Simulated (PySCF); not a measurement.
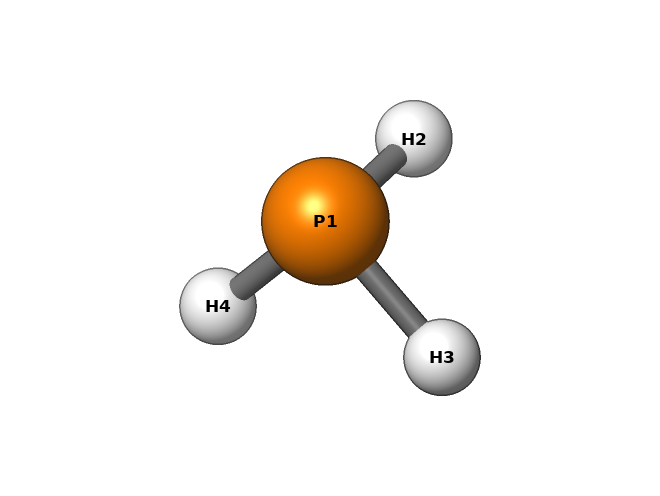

Computed geometry: GFN2-xTB optimisation. No frequency run is at hand to confirm it as a minimum. Properties computed with B3LYP/pcJ-1 indirect spin-spin coupling, non-relativistic, gas phase (PySCF 2.14.0). Isotopes: 1H, 31P.

Give the spin–spin coupling constants of these pairs, with the number of bonds between them: P1/H3, P1/H2, P1/H4, H2/H3, H2/H4, H3/H4.

| pair | bonds apart | J (Hz) |
| --- | --- | --- |
| P1, H3 | 1 | 188.9 |
| P1, H2 | 1 | 188.9 |
| P1, H4 | 1 | 188.9 |
| H2, H3 | 2 | −13.6 |
| H2, H4 | 2 | −13.6 |
| H3, H4 | 2 | −13.6 |

The geometry is semi-empirical. Around P such bond lengths and angles can be off by a tenth of an ångström or more and by several degrees, and values that hang on the shape move with them.

The B3LYP/pcJ-1 indirect spin-spin coupling run behind this (4 atoms in its input) took 1 s (wall time) on one thread (processor not recorded).
